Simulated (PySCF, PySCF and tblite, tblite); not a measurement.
# 3-aminobenzaldehyde (C7H7NO): a path driven as rotation about a bond, and NMR exchange, part 2 of 2

PySCF and tblite. Atoms count from 0.

## 8. Shieldings: PBE0/pcSseg-1

What the job is given:

```
{"job": {"kind": "nmr", "xc": "PBE0", "basis": "pcSseg-1", "pop": false}, "charge": 0, "multiplicity": 1}
N     -2.321649    -1.184299    -0.496835
C     -1.145932    -0.425503    -0.213831
C     -1.292137     0.935033     0.039267
C     -0.187928     1.723392     0.320049
C      1.075720     1.165521     0.352076
C      1.238541    -0.196279     0.100606
C      2.570704    -0.809491     0.129437
O      2.808190    -1.973231    -0.074330
C      0.123794    -0.984577    -0.181374
H     -2.427713    -1.935099     0.179275
H     -2.248000    -1.620220    -1.411507
H     -2.283503     1.359078     0.011448
H     -0.318136     2.777611     0.514243
H      1.940021     1.775755     0.570510
H      3.385254    -0.094171     0.363088
H      0.274472    -2.038535    -0.373222
```

Log:

```text
coarse grid: 14096 points
cycle   1  E = -400.2207891055  dE =  1.701e+00  |g| = 8.000e-01  |ddm| = 4.056e+00
cycle   2  E = -399.8449952479  dE =  3.758e-01  |g| = 1.601e+00  |ddm| = 3.432e+00
cycle   3  E = -400.3455724210  dE = -5.006e-01  |g| = 1.879e-01  |ddm| = 2.655e+00
cycle   4  E = -400.3529691955  dE = -7.397e-03  |g| = 6.935e-02  |ddm| = 2.853e-01
cycle   5  E = -400.3539397172  dE = -9.705e-04  |g| = 2.305e-02  |ddm| = 8.713e-02
cycle   6  E = -400.3540631480  dE = -1.234e-04  |g| = 7.679e-03  |ddm| = 3.056e-02
cycle   7  E = -400.3540783263  dE = -1.518e-05  |g| = 2.000e-03  |ddm| = 1.005e-02
cycle   8  E = -400.3540792251  dE = -8.988e-07  |g| = 5.009e-04  |ddm| = 3.254e-03
final grid: 138264 points
cycle   9  E = -400.4137530928  dE = -2.693e-05  |g| = 1.154e-02  |ddm| = 5.240e-02
cycle  10  E = -400.4136908255  dE =  6.227e-05  |g| = 2.144e-02  |ddm| = 3.572e-02
cycle  11  E = -400.4137800489  dE = -8.922e-05  |g| = 2.674e-03  |ddm| = 2.517e-02
cycle  12  E = -400.4137815198  dE = -1.471e-06  |g| = 3.344e-04  |ddm| = 3.244e-03
cycle  13  E = -400.4137815385  dE = -1.877e-08  |g| = 2.015e-04  |ddm| = 6.580e-04
cycle  14  E = -400.4137815493  dE = -1.079e-08  |g| = 5.068e-05  |ddm| = 2.504e-04
cycle  15  E = -400.4137815500  dE = -6.172e-10  |g| = 1.326e-05  |ddm| = 5.867e-05
converged SCF energy = -400.4137815500

GIAO shielding tensors (ppm)
atom      isotropic    diamagn.    paramagn.     s11        s22        s33       span
  0 N      214.908     316.549    -101.642    179.161    212.826    252.737     73.576
  1 C       34.361     256.182    -221.821    -69.451     26.911    145.625    215.076
  2 C       41.717     249.701    -207.984    -60.930     30.162    155.918    216.848
  3 C       52.127     254.748    -202.621    -56.417     36.866    175.933    232.349
  4 C       49.671     252.219    -202.548    -50.286     22.085    177.214    227.500
  5 C       45.679     263.722    -218.043    -42.658     15.688    164.006    206.664
  6 C       -9.016     241.108    -250.124    -95.604    -14.797     83.352    178.956
  7 O     -323.964     400.051    -724.015   -943.868   -408.153    380.129   1323.996
  8 C       51.271     251.175    -199.905    -45.700     32.242    167.269    212.969
  9 H       29.026      31.028      -2.001     23.374     25.740     37.966     14.592
 10 H       29.026      31.028      -2.002     23.372     25.741     37.965     14.593
 11 H       23.587      30.726      -7.140     20.528     22.479     27.753      7.225
 12 H       23.900      30.348      -6.448     20.564     24.396     26.740      6.177
 13 H       23.985      32.404      -8.419     21.585     23.976     26.394      4.809
 14 H       21.522      27.027      -5.505     18.853     21.792     23.920      5.067
 15 H       23.377      33.856     -10.479     19.233     22.732     28.166      8.933
```

Wall time 37 s (1 thread of Arm Neoverse N1, shared host); peak memory 0.87 GiB.

This run: HOMO -7.43 eV, LUMO -1.88 eV; dipole 2.08 D.

## 9. Single-point energy, saddle of leg 1: PBE0/pcSseg-1

What the job is given:

```
{"job": {"kind": "sp", "xc": "PBE0", "basis": "pcSseg-1", "pop": false}, "charge": 0, "multiplicity": 1}
N     -2.283567    -1.236770    -0.502616
C     -1.167324    -0.397285    -0.210429
C     -1.296314     0.967652     0.045265
C     -0.182677     1.742315     0.324363
C      1.073323     1.167398     0.352118
C      1.217817    -0.195922     0.098381
C      2.546594    -0.819412     0.124774
O      2.778666    -1.983238    -0.078453
C      0.093251    -0.971063    -0.181850
H     -2.771666    -0.906575    -1.329771
H     -2.949711    -1.224404     0.263924
H     -2.277407     1.423919     0.024952
H     -0.300058     2.798012     0.520327
H      1.944454     1.768267     0.569454
H      3.365310    -0.107414     0.357095
H      0.209309    -2.025479    -0.377534
```

Log:

```text
coarse grid: 14096 points
cycle   1  E = -400.2167944374  dE =  1.705e+00  |g| = 8.053e-01  |ddm| = 4.046e+00
cycle   2  E = -399.8291015200  dE =  3.877e-01  |g| = 1.618e+00  |ddm| = 3.435e+00
cycle   3  E = -400.3443833247  dE = -5.153e-01  |g| = 1.877e-01  |ddm| = 2.684e+00
cycle   4  E = -400.3516717613  dE = -7.288e-03  |g| = 7.191e-02  |ddm| = 2.847e-01
cycle   5  E = -400.3527031296  dE = -1.031e-03  |g| = 2.515e-02  |ddm| = 9.075e-02
cycle   6  E = -400.3528538076  dE = -1.507e-04  |g| = 7.651e-03  |ddm| = 3.137e-02
cycle   7  E = -400.3528687542  dE = -1.495e-05  |g| = 2.048e-03  |ddm| = 9.838e-03
cycle   8  E = -400.3528697086  dE = -9.544e-07  |g| = 5.325e-04  |ddm| = 3.491e-03
final grid: 138264 points
cycle   9  E = -400.4126687771  dE = -2.433e-05  |g| = 1.175e-02  |ddm| = 4.776e-02
cycle  10  E = -400.4126053284  dE =  6.345e-05  |g| = 2.171e-02  |ddm| = 3.624e-02
cycle  11  E = -400.4126966321  dE = -9.130e-05  |g| = 2.778e-03  |ddm| = 2.552e-02
cycle  12  E = -400.4126982141  dE = -1.582e-06  |g| = 3.381e-04  |ddm| = 3.221e-03
cycle  13  E = -400.4126982337  dE = -1.957e-08  |g| = 1.946e-04  |ddm| = 6.054e-04
cycle  14  E = -400.4126982436  dE = -9.969e-09  |g| = 4.953e-05  |ddm| = 2.397e-04
cycle  15  E = -400.4126982442  dE = -5.840e-10  |g| = 1.312e-05  |ddm| = 5.836e-05
converged SCF energy = -400.4126982442
```

It took 19 s on 1 thread of Arm Neoverse N1, shared host; peak memory 0.64 GiB.

Key values: HOMO -7.43 eV, LUMO -1.86 eV; dipole 4.66 D.

## 10. Barriers, rates and exchange

What the job is given:

```
{"job": {"smiles": "Nc1cccc(C=O)c1", "charge": 0, "mult": 1, "motion": "rotation", "what": "aryl amine", "atoms": [1, 0], "drives": [{"terms": [["t", [2, 1, 0, 9], 0.25], ["t", [2, 1, 0, 10], 0.25], ["t", [8, 1, 0, 9], 0.25], ["t", [8, 1, 0, 10], 0.25]], "by": 180, "n": 12}], "flip": [1, 0], "study": "path", "level": {"kind": "nmr", "xc": "PBE0", "basis": "pcSseg-1"}, "fields": [60, 80, 100], "first": 2, "seed": 21, "kind": "path"}, "charge": 0, "multiplicity": 1}
N     -2.319030    -1.043934    -0.590936
C     -1.203773    -0.319613    -0.246562
C     -1.283296     1.062343    -0.043990
C     -0.149812     1.803266     0.234073
C      1.086997     1.191456     0.319825
C      1.184197    -0.186423     0.122077
C      2.482460    -0.859798     0.213668
O      2.672334    -2.042180     0.072884
C      0.043731    -0.932594    -0.158398
H     -3.216310    -0.635789    -0.389812
H     -2.264714    -2.043369    -0.488653
H     -2.246180     1.548688    -0.108914
H     -0.236742     2.868857     0.387296
H      1.973002     1.768013     0.539152
H      3.324647    -0.172406     0.434971
H      0.144889    -1.997573    -0.308092
```

Log:

```text
stationary points (kcal/mol above the start)
  n  kind          group   xTB      DFT    lowest mode
  0  minimum      C1       0.00     0.00     100.2
  1  saddle       Cs       9.33     6.70    -352.5
  2  saddle       Cs       8.65     6.02    -344.6
  3  minimum      C1      -0.00     0.00     100.0

GFN2-xTB energies: T/K, barrier G, reaction G (kcal/mol), k forward, k back (1/s)
 150.00     8.33    -0.00       2.55       2.54
 200.00     8.35    -0.00   3.75e+03   3.75e+03
 250.00     8.39    -0.00   3.07e+05   3.07e+05
 298.15     8.45     0.00   5.32e+06   5.32e+06
 350.00     8.54     0.00   4.78e+07   4.79e+07
 400.00     8.64     0.00   2.32e+08   2.32e+08
 500.00     8.88     0.00    2.1e+09   2.11e+09

PBE0/pcSseg-1 + D3(BJ) energies: T/K, barrier G, reaction G (kcal/mol), k forward, k back (1/s)
 150.00     5.69    -0.00   1.77e+04   1.77e+04
 200.00     5.71    -0.00   2.85e+06   2.85e+06
 250.00     5.76     0.00   6.19e+07   6.19e+07
 298.15     5.82     0.00   4.55e+08   4.55e+08
 350.00     5.90     0.00   2.11e+09   2.12e+09
 400.00     6.00     0.00   6.38e+09   6.38e+09
 500.00     6.24     0.00   2.98e+10   2.99e+10
```

Barriers by level (kcal/mol; entropies in cal/(mol K)). Zero-point and thermal terms come from xTB in every row. ΔG‡ leaves symmetry out; the rate counts one path and all 2 saddles; effective ΔG‡, where given, is the barrier that would give that rate by Eyring's equation alone:

```csv
level,ΔE‡,with zero-point,ΔH‡,ΔS‡,ΔG‡ (298 K),ΔE of reaction,k at 298 K (1/s),effective ΔG‡
GFN2-xTB,8.65,8.33,8.03,-1.4,8.45,0.00,5.3e+06,8.28
PBE0/pcSseg-1 + D3(BJ),6.02,5.69,5.39,-1.4,5.82,0.00,4.6e+08,5.64
```

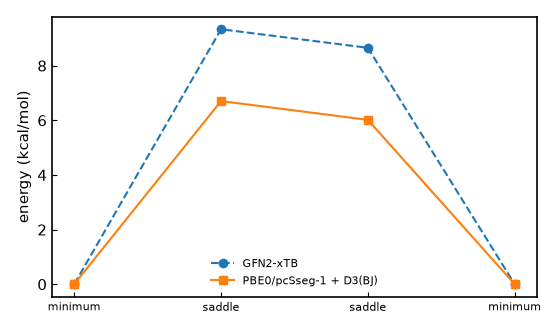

The xTB stationary points, at both levels.

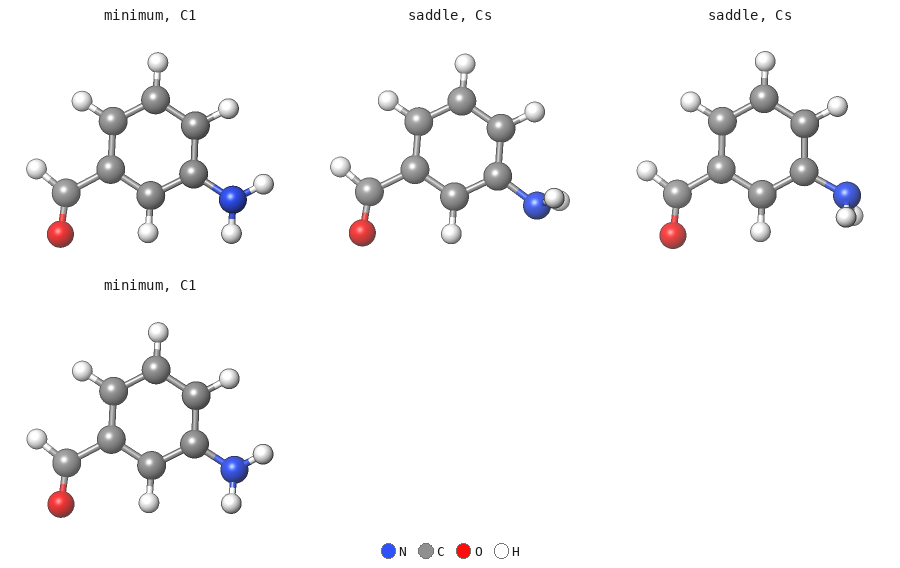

The stationary points in order.

Sites that the driver pairs across this motion, and where their lines would merge (no couplings; faster rotations or exchange between molecules can average them sooner):

```csv
nucleus,sites: shielding (ppm),proton frequency (MHz),spread (Hz),coalescence (K),lines at 298 K
¹H,H9: 28.13; H10: 27.98,60,9,112,1
¹H,H9: 28.13; H10: 27.98,80,12,113,1
¹H,H9: 28.13; H10: 27.98,100,15,114,1
```

## 11. Results

This closing draws on all 2 parts.

| quantity | value |
| --- | --- |
| barrier (PBE0/pcSseg-1 + D3(BJ)) | ΔE‡ 6.0, ΔG‡(298 K) 5.8 kcal/mol |
| barrier (GFN2-xTB) | ΔE‡ 8.7 kcal/mol |
| rate at 298 K | 4.6e+08 s⁻¹ |
| end of the path | the start, renumbered or mirrored |
| coalescence of ¹H H9 | 114 K at 100 MHz |

**Reading.** DFT puts the top 6.0 kcal/mol above the start (xTB: 8.7); the rate from the DFT barrier is 4.6e+08 s⁻¹ at 298 K. An error of 1.4 kcal/mol changes that rate tenfold. The ¹H lines of H9 and its partners, 15 Hz apart at 100 MHz, merge at 114 K, so by this path alone the exchange at 298 K is fast for them; other paths were not followed.
